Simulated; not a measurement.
```xyz
7
charge 1, multiplicity 1
Si    1.3824    0.8934    0.5335
S    -1.1350   -1.0675   -0.0888
H    -2.2407   -1.7360   -0.5638
H    -0.5406   -1.0154   -1.2978
H    -1.7179    0.1441   -0.1888
H     1.4957    2.0520    1.4838
H     2.8417    0.7263    0.2160
```

Work out the structure from the coordinates.

The species is H5SSi(+). Judged by distances it falls into 2 fragments: SiH2, H3S. The point group is Cs. Coordination: 1 Si bent; 1 S trigonal pyramidal.

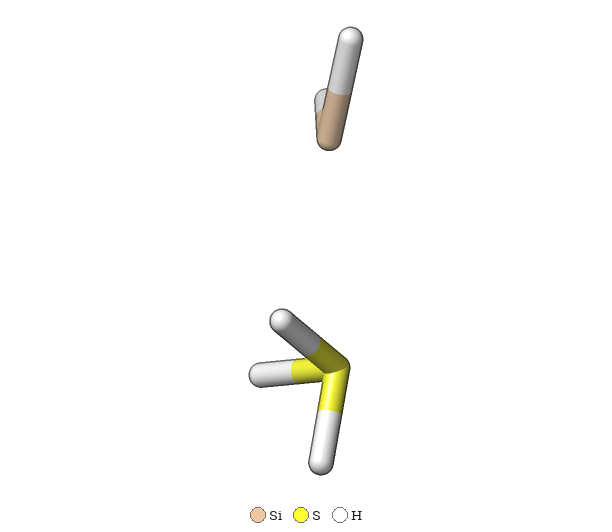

(Drawn from a calculation with the program.)

Run time: the CCSD(T)/def2-TZVPP run behind this (7 atoms in its input) took 11 s on 2 threads of Arm Neoverse V1. The host was shared, so the time is rough. The program was a development build.
